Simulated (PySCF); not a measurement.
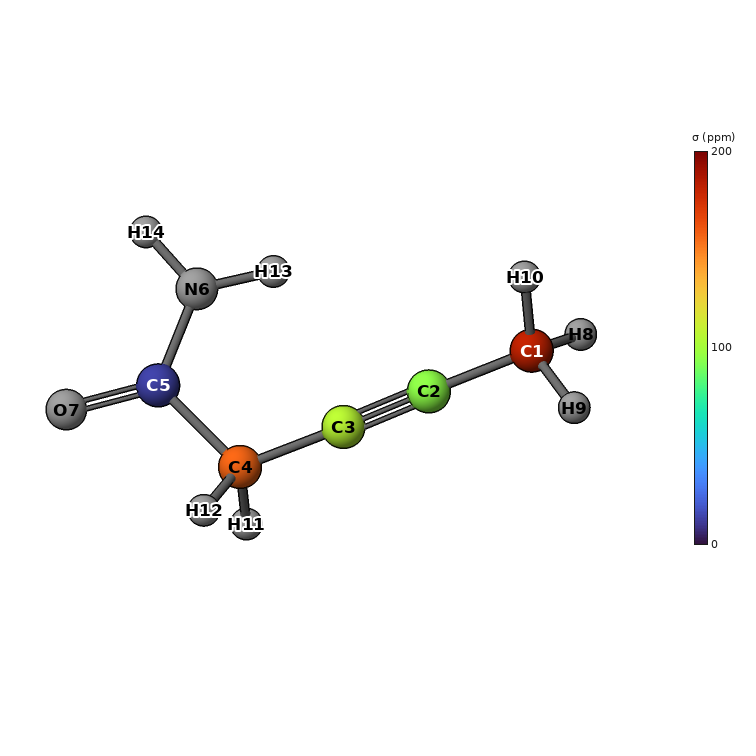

Atoms are coloured by their isotropic NMR shieldings (C only, the others grey). Computed geometry: PBE0-D3(BJ)/def2-SVP optimisation. No frequency run is at hand to confirm it as a minimum. Level of theory: GIAO PBE0/pcSseg-1 NMR shielding, non-relativistic, IEF-PCM water (PySCF 2.14.0).

Which C atom is the most shielded (lowest chemical shift)?

Answer. C1 (180.8 ppm).

Which C atom is the least shielded (highest chemical shift)?

Answer. C5 (13.5 ppm).

How wide is the range of C shifts?

Answer. 167.3 ppm.

List the isotropic NMR shieldings of the C atoms.

```tsv
atom	σ (ppm)
C1	180.8
C2	94.7
C3	106.5
C4	156.3
C5	13.5
```

The PBE0/pcSseg-1 NMR shielding run behind this (14 atoms in its input) took 42 s (wall time) on one thread (processor not recorded).
